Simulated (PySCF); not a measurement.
**MP2/STO-3G run of C3H3ClO (acryloyl chloride)**

Aim: a geometry optimisation of C3H3ClO (acryloyl chloride). The job is set up through a Python script.

Program for the calculation: PySCF 2.14.0.

**1. The structure to begin with**

C3H3ClO has 8 atoms, charge 0, and is taken as a singlet. As SMILES, `C=CC(=O)Cl`. The coordinates come from a GFN2-xTB relaxation. This is one conformer, not always the lowest. The run starts from this shape.

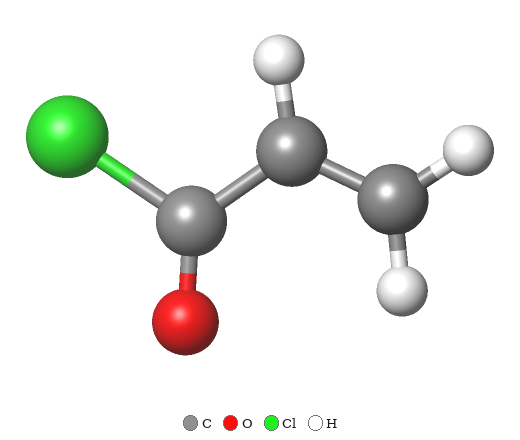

The structure, seen from a chosen angle (carbon grey, oxygen red, chlorine green, hydrogen white).

**2. A geometry optimisation at MP2/STO-3G**

File job.py:

```python
# C=CC(=O)Cl
from pyscf import gto, mp
from pyscf.geomopt.geometric_solver import kernel as optimise

mol = gto.M(
    atom='''
C      0.046210    -0.754360     1.049960
C      0.403920     0.189470     0.185640
C     -0.400220     0.438720    -1.010200
O     -1.399300    -0.103280    -1.355480
Cl     0.290530     1.734420    -2.006260
H     -0.839830    -1.344620     0.879000
H      0.616740    -0.962130     1.938700
H      1.281950     0.801770     0.318640
''',
    max_memory=1860,
    spin=0,
    charge=0,
    basis='sto-3g',
    verbose=3,
)

myscf = mol.RHF()
myscf.conv_tol = 1e-10
myscf.kernel()
if not myscf.converged:
    myscf = myscf.newton().run(myscf.mo_coeff, myscf.mo_occ)
pt = mp.MP2(myscf, frozen=9).run()
converged, mol_eq = optimise(pt, maxsteps=60, convergence_set='GAU_TIGHT')
print('converged:', converged)
print(mol_eq.tostring())

myscf.reset(mol_eq)
mol = mol_eq
myscf.kernel()
if not myscf.converged:
    myscf = myscf.newton().run(myscf.mo_coeff, myscf.mo_occ)
pt = mp.MP2(myscf, frozen=9).run()
energy = pt.e_tot
print('Final energy', energy)
```

The run is started by

```bash
$ OMP_NUM_THREADS=1 python job.py
```

The program printed:

```text
converged SCF energy = -642.317775425679
E(RMP2) = -642.560156498388  E_corr = -0.242381072709014
E(SCS-RMP2) = -642.568180527339  E_corr = -0.250405101660271

convergence_set           GAU_TIGHT
maxiter                   60
----------------------------------------------------------
Custom engine selected.
Bonds will be generated from interatomic distances less than 1.20 times sum of covalent radii
24 internal coordinates being used (instead of 24 Cartesians)
Internal coordinate system (atoms numbered from 1):
Distance 1-2
Distance 1-6
Distance 1-7
Distance 2-3
Distance 2-8
Distance 3-4
Distance 3-5
Angle 2-1-7
Angle 6-1-7
Angle 1-2-8
Angle 3-2-8
Angle 2-3-5
Angle 4-3-5
Out-of-Plane 1-2-6-7
Out-of-Plane 2-1-3-8
Out-of-Plane 3-2-4-5
Dihedral 6-1-2-3
Dihedral 6-1-2-8
Dihedral 7-1-2-3
Dihedral 7-1-2-8
Dihedral 1-2-3-4
Dihedral 1-2-3-5
Dihedral 8-2-3-4
Dihedral 8-2-3-5
Translation-X 1-8
Translation-Y 1-8
Translation-Z 1-8
Rotation-A 1-8
Rotation-B 1-8
Rotation-C 1-8
> ===== Optimization Info: ====
> Job type: Energy minimization
> Maximum number of optimization cycles: 60
> Initial / maximum trust radius (Angstrom): 0.100 / 0.300
> Convergence Criteria:
> Will converge when all 5 criteria are reached:
>  |Delta-E| < 1.00e-06
>  RMS-Grad  < 1.00e-05
>  Max-Grad  < 1.50e-05
>  RMS-Disp  < 4.00e-05
>  Max-Disp  < 6.00e-05
> === End Optimization Info ===

Geometry optimization cycle 1
Cartesian coordinates (Angstrom)
 Atom        New coordinates             dX        dY        dZ
   C   0.046210  -0.754360   1.049960    0.000000  0.000000  0.000000
   C   0.403920   0.189470   0.185640    0.000000  0.000000  0.000000
   C  -0.400220   0.438720  -1.010200    0.000000 -0.000000  0.000000
[... 4 lines of this table left out ...]
   H   1.281950   0.801770   0.318640    0.000000  0.000000  0.000000

WARN: Mole.unit (angstrom) is changed to Bohr

converged SCF energy = -642.31777542568
[... 11 lines left out ...]
Step    0 : Gradient = 5.467e-02/1.216e-01 (rms/max) Energy = -642.5601565024
[... 10 lines left out ...]
converged SCF energy = -642.310032040355
[... 22 lines left out ...]
converged SCF energy = -642.30801705326
[... 22 lines left out ...]
converged SCF energy = -642.313025519933
[... 22 lines left out ...]
converged SCF energy = -642.31485646637
[... 22 lines left out ...]
converged SCF energy = -642.315017336103
[... 22 lines left out ...]
converged SCF energy = -642.314651349581
[... 22 lines left out ...]
converged SCF energy = -642.314726884904
[... 22 lines left out ...]
converged SCF energy = -642.314747205814
[... 22 lines left out ...]
converged SCF energy = -642.314737831944
[... 12 lines left out ...]
Not rejecting step - energy change meets convergence criteria
[... 10 lines left out ...]
converged SCF energy = -642.31473963989
[... 22 lines left out ...]
converged SCF energy = -642.314740233168
[... 22 lines left out ...]
converged SCF energy = -642.314740389675
[... 22 lines left out ...]
converged SCF energy = -642.314740273799
[... 22 lines left out ...]
converged SCF energy = -642.314740129653
[... 22 lines left out ...]
converged SCF energy = -642.314740020913
[... 22 lines left out ...]
converged SCF energy = -642.314740002343
[... 8 lines left out ...]
7 H    -0.0000001287     0.0000000896     0.0000000927
----------------------------------------------
cycle 17: E = -642.577616093  dE = -1.93104e-08  norm(grad) = 1.70992e-06
Step   16 : Displace = 4.883e-05/8.476e-05 (rms/max) Trust = 5.013e-04 (+) Grad = 6.045e-07/1.214e-06 (rms/max) E (change) = -642.5776160930 (-1.931e-08) Quality = 205.656
Hessian Eigenvalues: 7.11403e-03 2.33854e-02 2.66849e-02 ... 6.06556e-01 6.89487e-01 1.01548e+00

Geometry optimization cycle 18
Cartesian coordinates (Angstrom)
 Atom        New coordinates             dX        dY        dZ
   C   0.050130  -0.776720   1.086499   -0.000006  0.000005  0.000005
   C   0.415811   0.181626   0.204794    0.000008 -0.000011 -0.000008
   C  -0.424358   0.447422  -1.050296    0.000007 -0.000009 -0.000007
[... 4 lines of this table left out ...]
   H   1.312609   0.805412   0.337902    0.000018 -0.000023 -0.000016
converged SCF energy = -642.314739965749
E(RMP2_Scanner) = -642.577616025277  E_corr = -0.262876059528375
E(SCS-RMP2_Scanner) = -642.58593993763  E_corr = -0.271199971881205
--------------- RMP2_Scanner gradients ---------------
         x                y                z
0 C     0.0000000279    -0.0000000910     0.0000000196
1 C    -0.0000001190     0.0000001853     0.0000001988
2 C     0.0000002773    -0.0000003948    -0.0000003381
[... 4 lines of this table left out ...]
7 H    -0.0000000305     0.0000001415     0.0000000723
----------------------------------------------
cycle 18: E = -642.577616025  dE = 6.76872e-08  norm(grad) = 7.97447e-07
Step   17 : Displace = 2.810e-05/4.923e-05 (rms/max) Trust = 7.090e-04 (+) Grad = 2.819e-07/5.892e-07 (rms/max) E (change) = -642.5776160253 (+6.769e-08) Quality = -1451.644
Hessian Eigenvalues: 7.11403e-03 2.33854e-02 2.66849e-02 ... 6.06556e-01 6.89487e-01 1.01548e+00
Converged! =D

converged: True
C           0.05013012       -0.77672002        1.08649852
C           0.41581114        0.18162576        0.20479388
C          -0.42435770        0.44742246       -1.05029565
[... 4 lines of this table left out ...]
H           1.31260908        0.80541208        0.33790204
converged SCF energy = -642.31473996575
E(RMP2) = -642.577615985084  E_corr = -0.262876019334129
E(SCS-RMP2) = -642.585939899916  E_corr = -0.271199934166337
Final energy -642.5776159850838
```

Run time: 24 s. Hardware: 1 thread of Arm Neoverse V1, shared host; peak memory 0.15 GiB.

Steps, from the record of the run:

```tsv
step	energy from the first frame kept (eV)	largest force (eV/Å)
0	0.0000	6.2544
1	-0.4269	0.9685
2	-0.3838	1.5544
3	-0.4654	0.5156
4	-0.4710	0.2351
5	-0.4734	0.2048
6	-0.4750	0.0392
7	-0.4750	0.0152
8	-0.4751	0.0062
9	-0.4751	0.0021
10	-0.4751	0.0004
11	-0.4751	0.0012
12	-0.4751	0.0017
13	-0.4751	0.0012
14	-0.4751	0.0005
15	-0.4751	0.0001
16	-0.4751	0.0001
17	-0.4751	0.0000
```

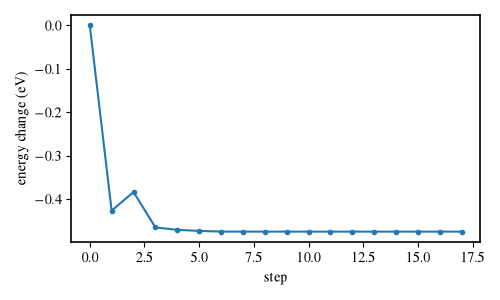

Energy along the run.

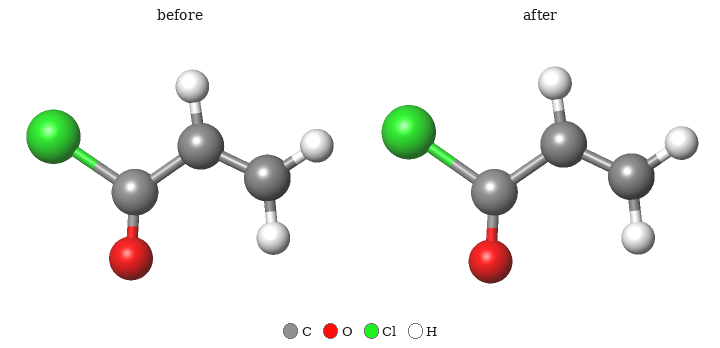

Before and after, at one scale.

After the run. Bond lengths: C1–C2 1.353 Å, C2–C3 1.534 Å, C3–O4 1.242 Å, C3–Cl5 1.882 Å, C1–H6 1.101 Å, C1–H7 1.100 Å, C2–H8 1.100 Å. Angles: C1–C2–C3 120.5°, C2–C3–O4 128.1°, C2–C3–Cl5 111.0°, O4–C3–Cl5 120.9°, C1–C2–H8 122.9°, C3–C2–H8 116.6°, C2–C1–H6 121.1°, C2–C1–H7 121.5°, H6–C1–H7 117.5°.

**3. Summary of results**

At MP2/STO-3G, 9 core orbitals frozen:

| quantity | value |
| --- | --- |
| total energy at the end | -642.57762 Eh |
| dipole moment (Hartree–Fock density) | 3.44 D |
| HOMO energy (Hartree–Fock orbitals) | -9.58 eV |
| LUMO energy (Hartree–Fock orbitals) | 4.87 eV |
| HOMO–LUMO gap (Hartree–Fock orbitals) | 14.45 eV |
| correlation energy (9 core orbitals frozen) | -262.9 mEh |

What this shows: At the final geometry: Bond lengths: C1–C2 1.353 Å, C2–C3 1.534 Å, C3–O4 1.242 Å, C3–Cl5 1.882 Å, C1–H6 1.101 Å, C1–H7 1.100 Å, C2–H8 1.100 Å. Angles: C1–C2–C3 120.5°, C2–C3–O4 128.1°, C2–C3–Cl5 111.0°, O4–C3–Cl5 120.9°, C1–C2–H8 122.9°, C3–C2–H8 116.6°, C2–C1–H6 121.1°, C2–C1–H7 121.5°, H6–C1–H7 117.5°. The optimisation took 17 steps and changed the energy by -0.475 eV.
